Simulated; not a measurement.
## Electronic structure of C$_{5}$H$_{8}$Si (SMILES C[SiH]1C=CC=C1) in real space

```yaml
atoms:
  - { symbol: C, position_ang: [1.2154, -0.5630, -0.3175] }
  - { symbol: C, position_ang: [-0.5407, -2.0302, -2.5319] }
  - { symbol: C, position_ang: [-0.5359, -1.5749, -3.8055] }
  - { symbol: C, position_ang: [-0.3721, -0.1093, -3.9960] }
  - { symbol: C, position_ang: [-0.2419, 0.6427, -2.8794] }
  - { symbol: Si, position_ang: [-0.3258, -0.5323, -1.4073] }
  - { symbol: H, position_ang: [1.1410, -1.3592, 0.4409] }
  - { symbol: H, position_ang: [2.1189, -0.7431, -0.9205] }
  - { symbol: H, position_ang: [1.3381, 0.3960, 0.2118] }
  - { symbol: H, position_ang: [-1.5265, -0.2865, -0.5486] }
  - { symbol: H, position_ang: [-0.6582, -3.0904, -2.2952] }
  - { symbol: H, position_ang: [-0.6452, -2.2232, -4.6831] }
  - { symbol: H, position_ang: [-0.3625, 0.3041, -5.0116] }
  - { symbol: H, position_ang: [-0.1196, 1.7277, -2.9215] }
```

Geometry: B3LYP/def2-SVP.

Theory: isolated molecule in a Gaussian basis; Kohn-Sham density functional theory, functional PBE0.

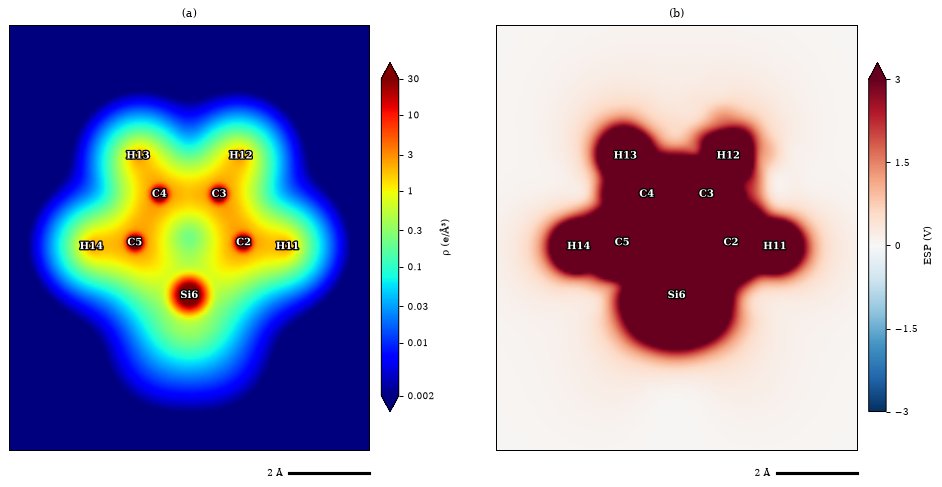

Figure 1. (a) total electron density; (b) molecular electrostatic potential on the plane of atoms C3, C4 and H13.

**What does the map show?**

- The plane passes through C, Si and H nuclei.
- C–C (1.35 Å): ρ at the midpoint is about 2.2 e/Å³.
- C–Si (1.89 Å): the density is about 0.93 e/Å³ at the midpoint.
- C–H (1.09 Å): ρ is about 1.9 e/Å³ halfway.
- C–C (1.49 Å): ρ at the midpoint is about 1.8 e/Å³.
- The potential has no marked negative region in this plane.

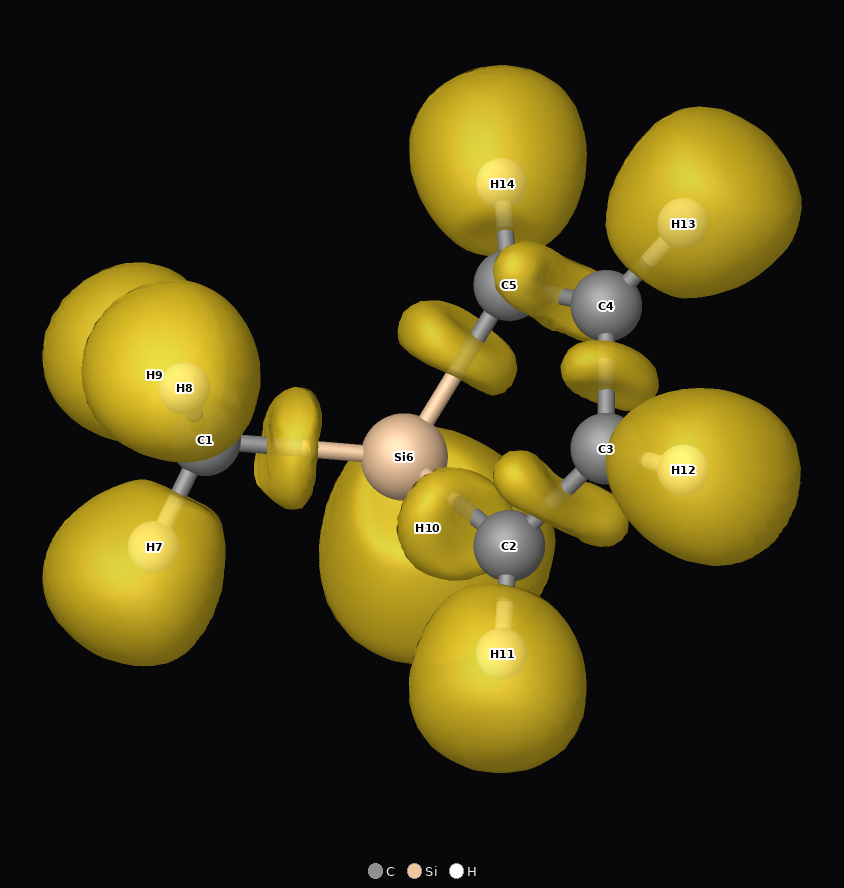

Figure 2. Isosurface of the ELF at 0.85 (yellow), seen at a tilt. Core shells and regions of very low density are left out.

**What do the ELF domains correspond to?**

At this value the surface marks out three regions between bonded C–C atoms (shared pairs), three regions between bonded C–Si atoms (shared pairs) and eight regions around hydrogen nuclei. Profiles from the grid: C–C (1.35 Å): the ELF peaks at about 0.90 between the atoms: a covalent bond. C–Si (1.89 Å): the ELF peaks at about 0.95 between the atoms: a covalent bond.

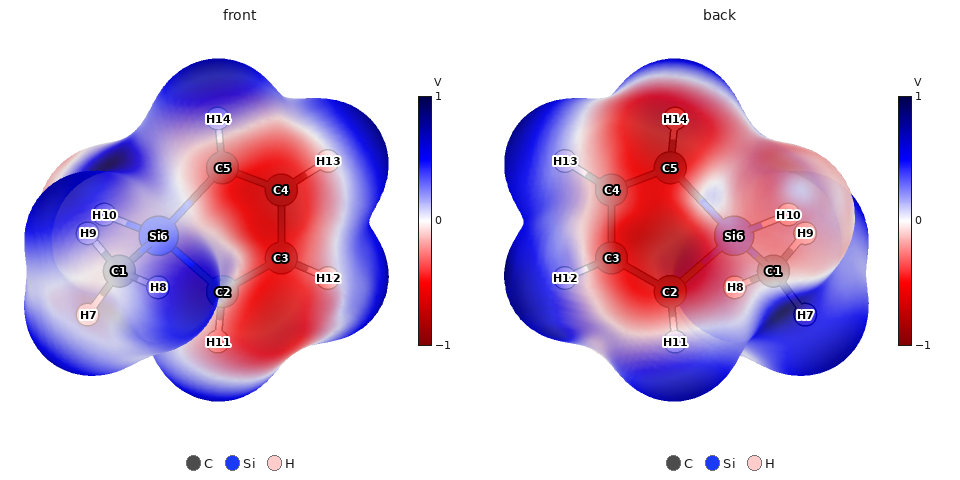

Figure 3. The electrostatic potential painted on the density surface at 0.002 e/bohr³, seen from the front and from behind; the colour scale runs from red (negative) to blue (positive).

**Where is the surface potential most negative and most positive?**

The most negative region (about −0.7 V) lies over the π face of C2, C3, C4 and C5, the most positive (about +0.9 V) over Si6 and H12.

**What dipole moment does the calculation give?**

Its dipole moment is 0.57 D.

The run behind this (14 atoms in its input) needed 5.4 s on 2 threads of Intel Xeon 6975P-C (Granite Rapids). Launch command: `dft run input.yaml --threads 2 --pin off --max-ram 5220MiB --events-out events.jsonl --progress --plain --runs-dir runs`. The host was shared, so the time is rough. The program was a development build.
